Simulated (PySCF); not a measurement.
**Run report: C7H11, EPR calculation**

The run: EPR calculation of C7H11, multiplicity 2. Method and program: UKS B3LYP, pcH-1 on C H, non-relativistic, mean-field spin-orbit, GIAO (PySCF 2.14.0).

It belongs to a series of runs on one base structure; here: H removed from sp3 C.

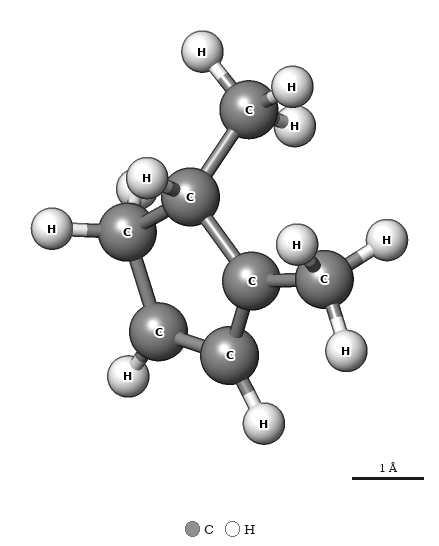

Figure 1. The structure (ball-and-stick view, seen at a tilt).

The input
```
{"job": {"kind": "epr", "basis": "pcH-1"}, "charge": 0, "multiplicity": 2}
C      2.132059    -0.187253    -0.284083
C      0.688663    -0.489830    -0.131282
C      0.000951    -1.571842    -0.644345
C     -1.330384    -1.526926    -0.309660
C     -1.619087    -0.310769     0.506376
C     -0.255580     0.403723     0.626508
C     -0.289403     1.827984     0.063431
H      2.556582     0.158640     0.659418
H      2.289486     0.605783    -1.020474
H      2.676512    -1.068354    -0.616785
H      0.455809    -2.352619    -1.230999
H     -2.083837    -2.242332    -0.581278
H     -2.029758    -0.575356     1.485351
H     -2.359808     0.328470     0.016113
H      0.056118     0.468406     1.677055
H     -0.559997     1.807530    -0.990046
H     -1.021179     2.428616     0.599564
H      0.684092     2.302445     0.163480
```

The first line tells a small driver script what to run in PySCF; the rest is the geometry in Å.

Run on 1 CPU thread, shared host.

Run as:
```bash
OMP_NUM_THREADS=1 python <driver script> task.json out
```

Log
```
UKS, coarse grid
  cycle   1  E = -273.27416009  |g| = 3.53e-01
  cycle   2  E = -273.25396802  |g| = 4.12e-01
  cycle   3  E = -273.34403021  |g| = 3.32e-02
  cycle   4  E = -273.34442498  |g| = 2.67e-02
  cycle   5  E = -273.34478940  |g| = 8.40e-03
  cycle   6  E = -273.34483826  |g| = 4.80e-03
  cycle   7  E = -273.34485730  |g| = 1.97e-03
  cycle   8  E = -273.34486098  |g| = 4.87e-04
UKS, final grid
  cycle   1  E = -273.34486276  |g| = 5.55e-04
  cycle   2  E = -273.34486263  |g| = 7.67e-04
  cycle   3  E = -273.34486292  |g| = 9.55e-05
  cycle   4  E = -273.34486292  |g| = 2.90e-05
E = -273.34486292 Eh   <S^2> = 0.7735 (exact 0.7500)
g shifts (ppm)      1          2          3
  rmc          -146       -146       -146
  gc             -1         26         27
  oz_so         -16        601        791
  total        -163        481        673
hyperfine (MHz)  atom isotope    a_iso     a_fc   dipolar eigenvalues
    0   13C     -22.41     -22.41     -1.32      0.03      1.29
    1   13C      57.40      57.40    -51.27    -50.07    101.34
    2   13C     -45.69     -45.69    -26.75     11.90     14.85
    3   13C      54.37      54.37    -51.06    -49.33    100.38
    4   13C     -19.14     -19.14     -0.68      0.21      0.47
    5   13C     -18.46     -18.46     -0.40     -0.23      0.64
    6   13C      40.05      40.05     -2.48     -2.31      4.79
    7    1H      43.47      43.47     -2.99     -2.81      5.80
    8    1H      86.17      86.17     -3.51     -2.42      5.92
    9    1H       9.50       9.50     -3.25     -2.54      5.79
   10    1H      10.28      10.28     -4.73     -0.44      5.17
   11    1H     -41.82     -41.82    -25.02      0.07     24.95
   12    1H      66.62      66.62     -3.63     -2.02      5.65
   13    1H      64.94      64.94     -3.67     -1.88      5.55
   14    1H      58.05      58.05     -3.46     -1.95      5.41
   15    1H      -1.94      -1.94     -2.44     -1.92      4.36
   16    1H       1.13       1.13     -1.99     -1.30      3.30
   17    1H      -1.89      -1.89     -2.59     -1.39      3.98
```

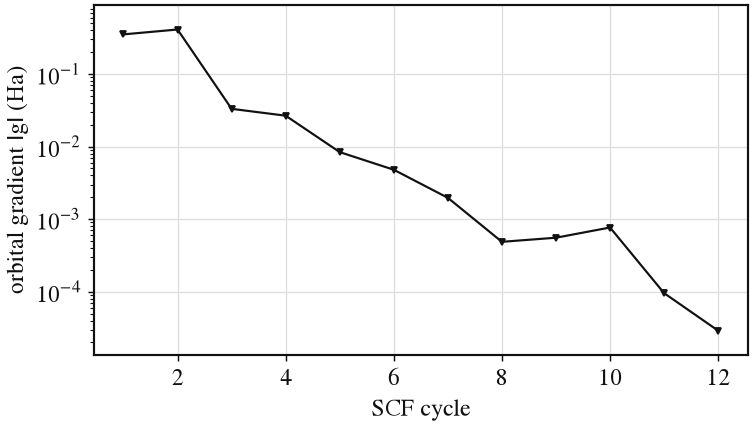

Figure 2. Convergence of the self-consistent field: orbital gradient |g| against the SCF cycle. All cycles printed in the log are drawn one after another.

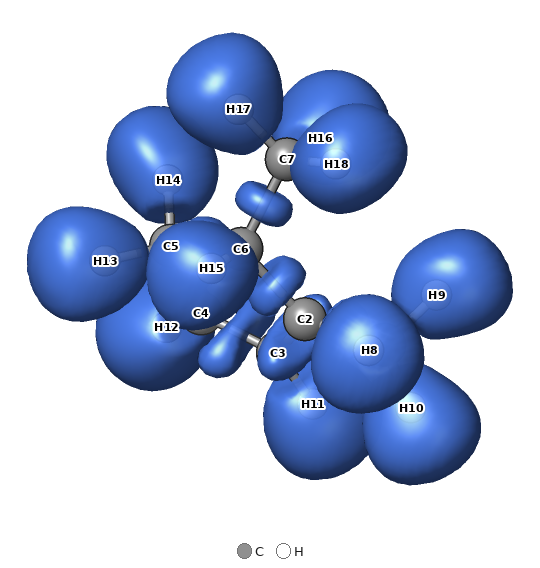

Figure 3. Isosurface of the ELF at 0.8 (blue), seen at a tilt. Only the valence region is drawn (cores and ρ < 0.01 e/Å³ removed). Values along some short contacts: C–C (1.37 Å): the ELF peaks at about 0.95 between the atoms (localised, shared-pair bonding).

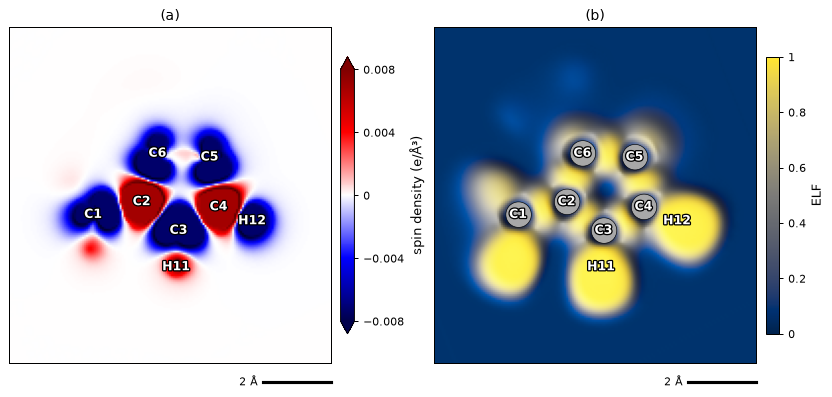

Figure 4. (a) spin density (α minus β); (b) electron localisation function on the plane of atoms C2, C3 and H11. Grey discs, where drawn, cover atomic cores. C–C (1.37 Å): the ELF peaks at about 0.95 between the atoms (a covalent bond). C–H (1.07 Å): the ELF climbs to about 1 towards the hydrogen (a covalent bond by its length). The unpaired spin (1 electron) lies mostly on C4 (about 0.4) and C2 (about 0.4), in electrons by Hirshfeld's partition.

Summary

- outcome: converged
- total energy: −273.344863 hartree
- ⟨S²⟩: 0.774
- isotropic g: 2.0026
- wall time: 68 s
- peak memory: 1 GiB

Hardware used: one thread of Arm Neoverse V2. The machine was shared with other jobs.
